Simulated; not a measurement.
# HNOSi₂: what the fields show

| atom | x (Å) | y (Å) | z (Å) |
| --- | --- | --- | --- |
| N | -0.2447 | -0.0521 | 1.1094 |
| O | 0.3461 | -1.0231 | -0.9904 |
| Si | -0.9195 | -1.4018 | 0.1432 |
| Si | 1.0399 | 0.2957 | -0.0910 |
| H | -0.4980 | 0.3647 | 2.0103 |

Geometry: BLYP-D3(BJ)/def2-SVP.

Computed with an electronic-structure code, isolated molecule in a Gaussian basis; Kohn-Sham density functional theory, functional PBE0.

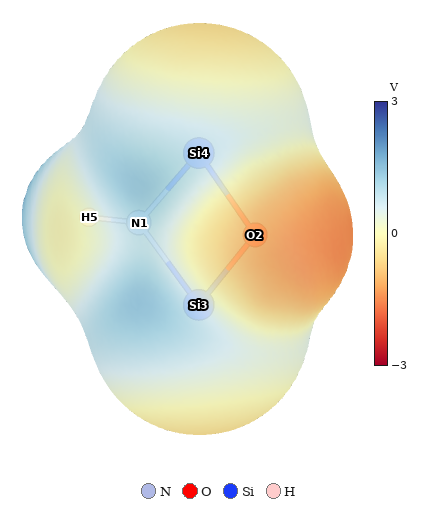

Figure 1. The molecular electrostatic potential painted on the density surface at 0.002 e/bohr³, seen at a tilt; red is negative and blue positive.

**Where is the surface potential most negative and most positive?**

The most negative region (about −1.5 V) lies over O2, the most positive (about +2.1 V) over H5. O2 is a likely acceptor of a hydrogen bond.

**What dipole moment does the calculation give?**

Its dipole moment is 2.18 D.

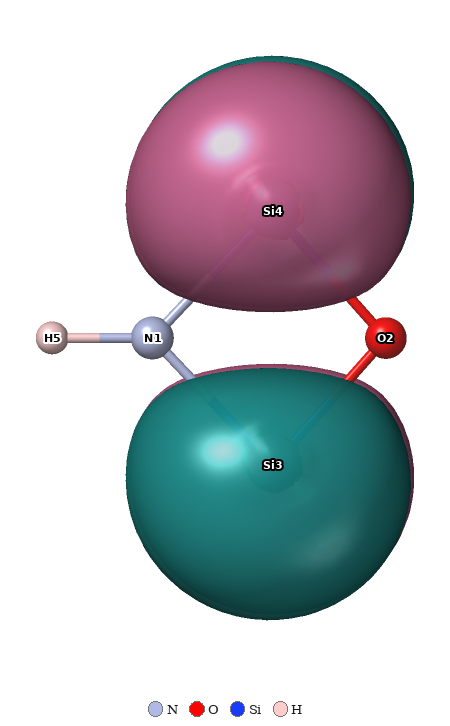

Figure 2. The LUMO at ±0.08 Å⁻³ᐟ² (teal and pink are the two phases), seen across its widest extent.

**What is the character of this orbital?**

It lies mainly on Si4 (about 45 %) and Si3 (about 45 %); it changes sign across the molecular plane (π type). Its energy is −2.28 eV.

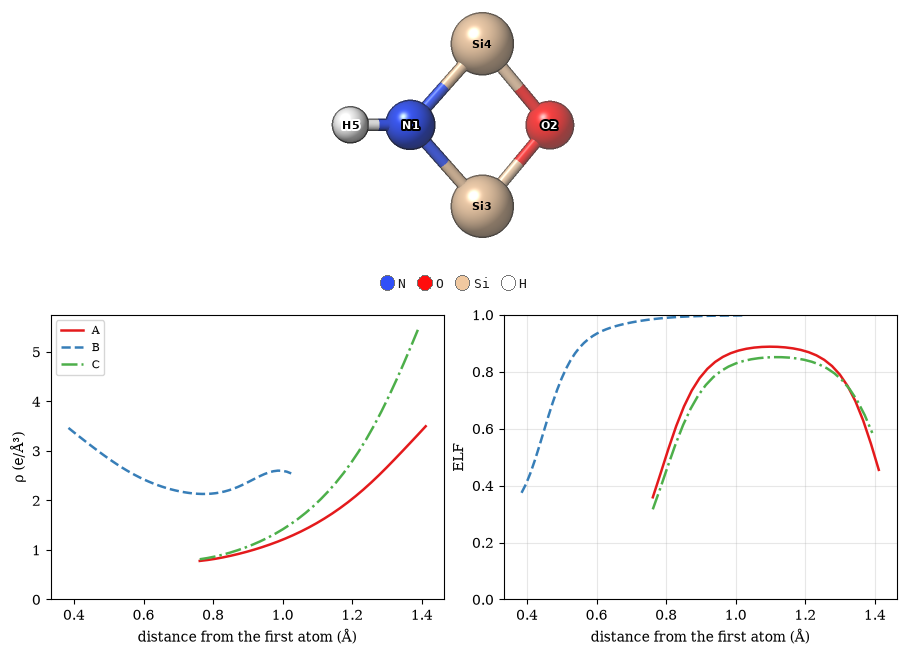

Figure 3. Electron density and ELF along straight lines between neighbouring atoms. The curves leave out the atomic cores. The structure is drawn too.

**Which curve belongs to which contact (N–H, Si–N and Si–O)? The first atom named is at distance zero.**

Curve A: Si–N (1.79 Å): ρ is about 0.96 e/Å³ halfway; the ELF peaks at about 0.90 between the atoms; a polar covalent bond. Curve B: N–H (1.02 Å): ρ at the midpoint is about 2.8 e/Å³; the ELF climbs to about 1 towards the hydrogen, as it does in any bond to H: an ordinary covalent bond to hydrogen. Curve C: Si–O (1.74 Å): the density is about 0.99 e/Å³ at the midpoint; the ELF peaks at about 0.85 between the atoms; a shared but strongly polarised pair.

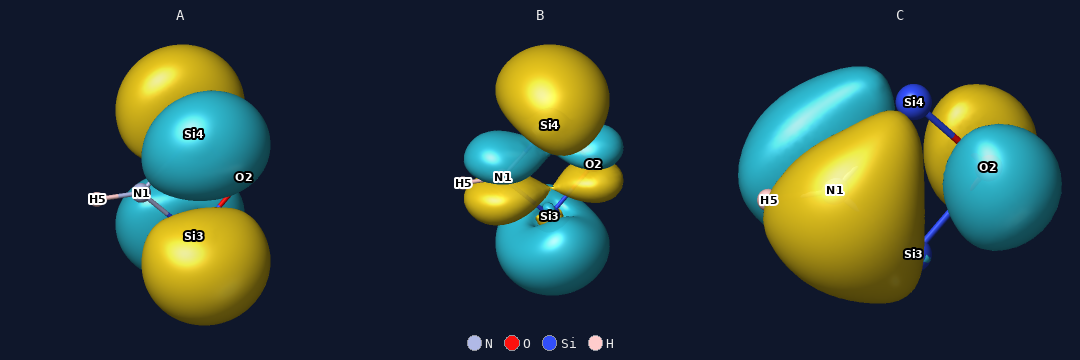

Figure 4. Three frontier orbitals at ±0.08 Å⁻³ᐟ² (yellow and cyan are the two phases), in no order.

**Which picture is the HOMO−1, the HOMO and the LUMO?**

C is the HOMO−1 (−8.20 eV). It lies mainly on N1 (about 50 %) and O2 (about 25 %); it changes sign across the molecular plane (π type); π-antibonding (a node) across O2–Si3 and O2–Si4. B is the HOMO (−6.48 eV). By Hirshfeld shares it lies mainly on Si4 (about 35 %), Si3 (about 35 %), N1 (about 15 %) and O2 (about 10 %); it is symmetric in the molecular plane (an in-plane orbital: σ, lone-pair or in-plane π type). A is the LUMO (−2.28 eV). It lies mainly on Si4 (about 45 %) and Si3 (about 45 %); it changes sign across the molecular plane (π type).

**What is the HOMO–LUMO gap?**

4.20 eV between the orbital energies.

Time and hardware: the run behind this (5 atoms in its input) took 6.3 s of wall time on one thread of Arm Neoverse V1. Command: `dft run input.yaml --threads 1 --pin off --max-ram 2610MiB --events-out events.jsonl --progress --plain --runs-dir runs`. The host was shared, and the program was a development build.
